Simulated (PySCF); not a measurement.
# What a change does: NMR shielding calculation on C$_{3}$H$_{5}$AlClF

System: C$_{3}$H$_{5}$AlClF, SMILES C=C[CH2][Al]([F])[Cl].
Method of the first run: GIAO PBE0/6-31G* NMR shielding, non-relativistic, gas phase (PySCF 2.14.0).

The geometry comes from this level: PBE0-D3(BJ)/def2-SVP. Text and figures count atoms from 1; the logs count them from 0 in places.

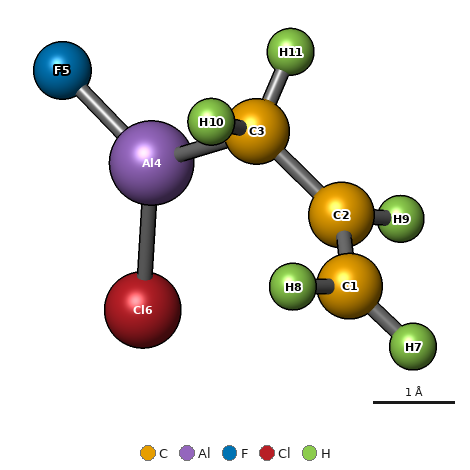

Figure 1. The structure as given in the input (ball-and-stick view, seen at a tilt; atoms are numbered from 1 in the order of the input). Sticks mark near contacts. Bond lengths as drawn: Al–C 1.95 Å, Al–Cl 2.09 Å, Al–F 1.66 Å, C–C 1.34 to 1.49 Å and C–H 1.09 to 1.11 Å.

The input, the first run:
```
{"job": {"kind": "nmr", "xc": "PBE0", "basis": "6-31G*", "pop": true}, "charge": 0, "multiplicity": 1}
C     -1.882969    -0.096201    -0.476217
C     -0.753834    -0.658398    -0.036973
C      0.267295    -0.000153     0.827538
Al     1.899123     0.474922    -0.120370
F      3.226712     1.003883     0.728037
Cl     2.106449     0.363618    -2.197644
H     -2.567658    -0.637914    -1.132781
H     -2.161872     0.925475    -0.196883
H     -0.529584    -1.685073    -0.354714
H     -0.124673     0.933852     1.269367
H      0.567035    -0.641689     1.675673
```

The first line tells a small driver script what to run in PySCF; the rest is the geometry in Å.

Command:
```bash
OMP_NUM_THREADS=1 python <driver script> task.json out
```

Hardware: 1 CPU thread, shared host.

Output (the first run):
```
coarse grid: 10696 points
cycle   1  E = -919.3162640734  dE =  4.064e-01  |g| = 7.165e-01  |ddm| = 2.965e+00
cycle   2  E = -919.2073707180  dE =  1.089e-01  |g| = 1.094e+00  |ddm| = 1.402e+00
cycle   3  E = -919.4217012569  dE = -2.143e-01  |g| = 1.238e-01  |ddm| = 8.090e-01
cycle   4  E = -919.4252732923  dE = -3.572e-03  |g| = 2.512e-02  |ddm| = 1.396e-01
cycle   5  E = -919.4254210809  dE = -1.478e-04  |g| = 8.353e-03  |ddm| = 2.778e-02
cycle   6  E = -919.4254376555  dE = -1.657e-05  |g| = 3.036e-03  |ddm| = 9.982e-03
cycle   7  E = -919.4254400651  dE = -2.410e-06  |g| = 6.889e-04  |ddm| = 3.226e-03
final grid: 95728 points
cycle   8  E = -919.3801107772  dE = -1.396e-05  |g| = 6.503e-03  |ddm| = 1.524e-02
cycle   9  E = -919.3801067986  dE =  3.979e-06  |g| = 7.809e-03  |ddm| = 1.362e-02
cycle  10  E = -919.3801224610  dE = -1.566e-05  |g| = 8.429e-04  |ddm| = 7.180e-03
cycle  11  E = -919.3801225908  dE = -1.298e-07  |g| = 1.437e-04  |ddm| = 6.656e-04
cycle  12  E = -919.3801225944  dE = -3.631e-09  |g| = 5.663e-05  |ddm| = 1.675e-04
cycle  13  E = -919.3801225951  dE = -7.360e-10  |g| = 2.189e-05  |ddm| = 6.357e-05
converged SCF energy = -919.3801225951

GIAO shielding tensors (ppm)
atom      isotropic    diamagn.    paramagn.     s11        s22        s33       span
  0 C       82.796     256.706    -173.910    -18.672    102.700    164.359    183.032
  1 C       68.522     251.640    -183.118    -39.151     73.705    171.013    210.164
  2 C      177.911     248.599     -70.689    159.226    172.970    201.536     42.311
  3 Al     464.494     795.458    -330.964    425.553    426.365    541.565    116.012
  4 F      308.235     465.592    -157.357    212.223    310.672    401.809    189.587
  5 Cl     962.845    1148.697    -185.852    829.944    976.885   1081.705    251.761
  6 H       26.978      29.356      -2.378     23.928     26.100     30.905      6.978
  7 H       26.835      31.403      -4.568     23.617     26.065     30.824      7.207
  8 H       26.048      29.868      -3.820     24.228     25.318     28.598      4.370
  9 H       30.386      30.397      -0.010     27.055     29.631     34.473      7.418
 10 H       30.658      28.880       1.778     26.659     28.932     36.383      9.724
```

The second run used a changed input.

The two runs side by side:

| quantity | the first run | the second run |
| --- | --- | --- |
| outcome | converged | converged |
| total energy (hartree) | −919.380123 | −919.453940 |
| HOMO (eV) | −7.01 | −7.27 |
| LUMO (eV) | −0.64 | −1.03 |
| dipole moment (D) | 2.14 | 1.99 |
| shielding of C1 (ppm) | 82.8 | 81.4 |
| shielding of C2 (ppm) | 68.5 | 60.7 |
| shielding of Al4 (ppm) | 464.5 | 470.8 |
| shielding of F5 (ppm) | 308.2 | 336.2 |
| shielding of Cl6 (ppm) | 962.8 | 964.2 |
| shielding of H10 (ppm) | 30.4 | 29.4 |
| shielding of H11 (ppm) | 30.7 | 29.6 |
| SCF iterations | 13 | 13 |
| basis functions | 102 | 191 |
| wall time (shared host) | 13 s | 32 s |

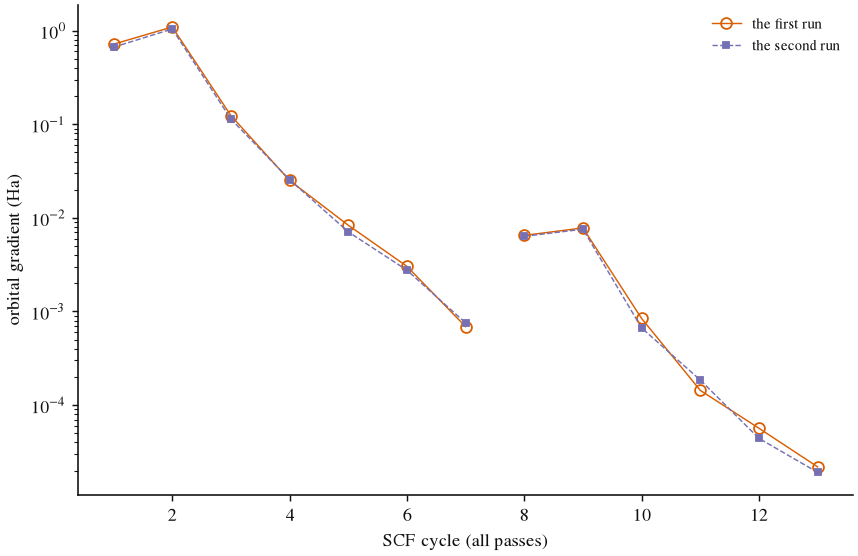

Figure 2. Convergence of the two runs: orbital gradient against the SCF cycle. A break in a curve parts two SCF passes (coarse and final grid). The first run takes 13 cycles in all, and the second run takes 13.

Which change of the input explains these differences?

The change (lines with − go, lines with + come):
```diff
-"basis": "6-31G*"
+"basis": "aug-cc-pVDZ"
```

The total energy of the second run is 46.3 kcal/mol lower, which measures the change of settings and not a stability. The HOMO goes from −7.01 to −7.27 eV. The LUMO goes from −0.64 to −1.03 eV. The dipole moment goes from 2.14 to 1.99 D. Of all shieldings, the largest change is that of F5, by +28.0 ppm. Diffuse functions give room to the loosely bound empty orbitals, which lowers the LUMO. The number of SCF iterations is the same. The basis functions go from 102 to 191.

Output (the second run):
```
coarse grid: 10696 points
cycle   1  E = -919.3411242283  dE =  4.140e-01  |g| = 6.657e-01  |ddm| = 8.468e+00
cycle   2  E = -919.2389796289  dE =  1.021e-01  |g| = 1.042e+00  |ddm| = 3.127e+00
cycle   3  E = -919.4341558761  dE = -1.952e-01  |g| = 1.138e-01  |ddm| = 1.514e+00
cycle   4  E = -919.4370996855  dE = -2.944e-03  |g| = 2.561e-02  |ddm| = 2.839e-01
cycle   5  E = -919.4372550403  dE = -1.554e-04  |g| = 7.099e-03  |ddm| = 7.331e-02
cycle   6  E = -919.4372669710  dE = -1.193e-05  |g| = 2.765e-03  |ddm| = 1.793e-02
cycle   7  E = -919.4372688967  dE = -1.926e-06  |g| = 7.550e-04  |ddm| = 6.194e-03
final grid: 95728 points
cycle   8  E = -919.4539287632  dE = -1.874e-05  |g| = 6.351e-03  |ddm| = 1.242e-01
cycle   9  E = -919.4539244428  dE =  4.320e-06  |g| = 7.566e-03  |ddm| = 3.876e-02
cycle  10  E = -919.4539400973  dE = -1.565e-05  |g| = 6.679e-04  |ddm| = 1.877e-02
cycle  11  E = -919.4539401726  dE = -7.529e-08  |g| = 1.854e-04  |ddm| = 1.182e-03
cycle  12  E = -919.4539401784  dE = -5.815e-09  |g| = 4.414e-05  |ddm| = 3.867e-04
cycle  13  E = -919.4539401789  dE = -4.486e-10  |g| = 1.914e-05  |ddm| = 1.179e-04
converged SCF energy = -919.4539401789

GIAO shielding tensors (ppm)
atom      isotropic    diamagn.    paramagn.     s11        s22        s33       span
  0 C       81.390     226.704    -145.314    -24.366    101.949    166.585    190.951
  1 C       60.676     185.497    -124.820    -53.019     63.613    171.434    224.452
  2 C      177.805     224.072     -46.268    157.267    171.218    204.929     47.662
  3 Al     470.839     796.061    -325.223    423.053    432.524    556.939    133.886
  4 F      336.241     463.883    -127.642    259.356    345.450    403.917    144.560
  5 Cl     964.249    1144.284    -180.035    823.555    988.113   1081.081    257.526
  6 H       26.086      33.218      -7.132     22.908     25.382     29.967      7.059
  7 H       26.063      34.815      -8.752     22.441     25.807     29.941      7.500
  8 H       25.201      30.407      -5.206     22.917     24.681     28.005      5.087
  9 H       29.393      27.768       1.625     26.089     28.839     33.251      7.162
 10 H       29.597      24.830       4.766     25.649     28.059     35.082      9.432
```

Hardware used for the timed runs behind this: one thread of Arm Neoverse N1. The machines were shared with other jobs.
